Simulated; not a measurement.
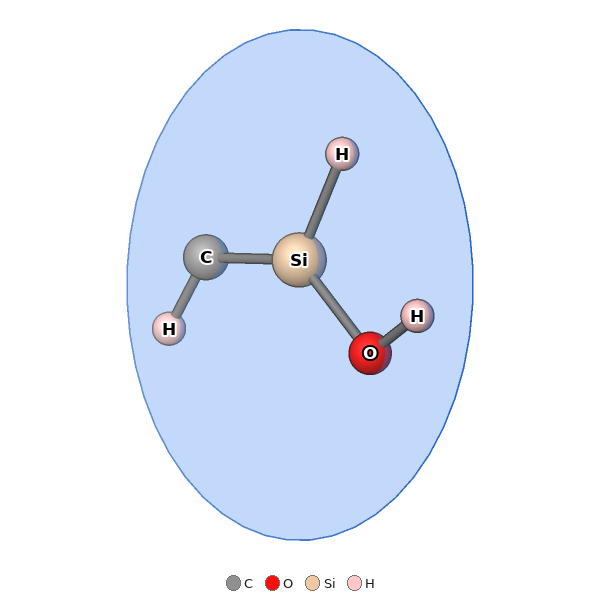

All proper rotation axes (lines) and mirror planes (discs) of the structure are drawn in. Distant atoms are faded towards the background colour. Charge −1, singlet. The computed structure is the end point of a PBE0-D4/def2-TZVPD optimisation. No frequency run is at hand to confirm it as a minimum.

**Name the symmetry elements and the point group.**

It has 1 mirror plane. Point group Cs. The group has 2 operations. The geometry is achiral, and symmetry allows a dipole moment.

Time and hardware: the PBE0-D4/def2-TZVPD run behind this (6 atoms in its input) took 18 s on 2 threads of Arm Neoverse V1. The host was shared, and the program was a development build.
